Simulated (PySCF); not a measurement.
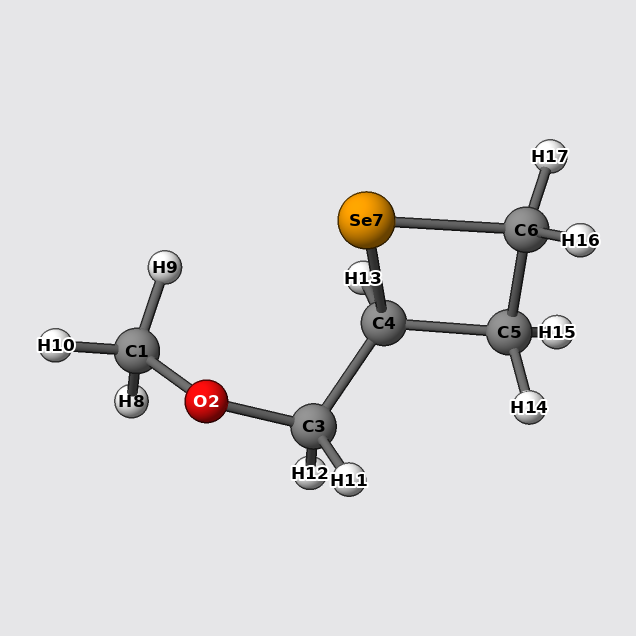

The questions are on isotropic NMR shieldings of the H atoms. The geometry was computed by an optimisation with GFN2-xTB. No frequency run is at hand to confirm it as a minimum. Method: GIAO PBE0/pcSseg-1 NMR shielding, non-relativistic, gas phase (PySCF 2.14.0).

List the isotropic NMR shieldings of the H atoms.

```
atom  σ (ppm)
  H8    28.85
  H9    28.40
 H10    28.05
 H11    28.04
 H12    28.17
 H13    27.02
 H14    29.05
 H15    29.35
 H16    29.18
 H17    28.26
```

The geometry is semi-empirical. Around Se such bond lengths and angles can be off by a tenth of an ångström or more and by several degrees, and values that hang on the shape move with them.

The PBE0/pcSseg-1 NMR shielding run behind this (17 atoms in its input) needed 30 s on one thread of Arm Neoverse V1, with a peak memory of 0.85 GiB. The host was shared with other jobs.
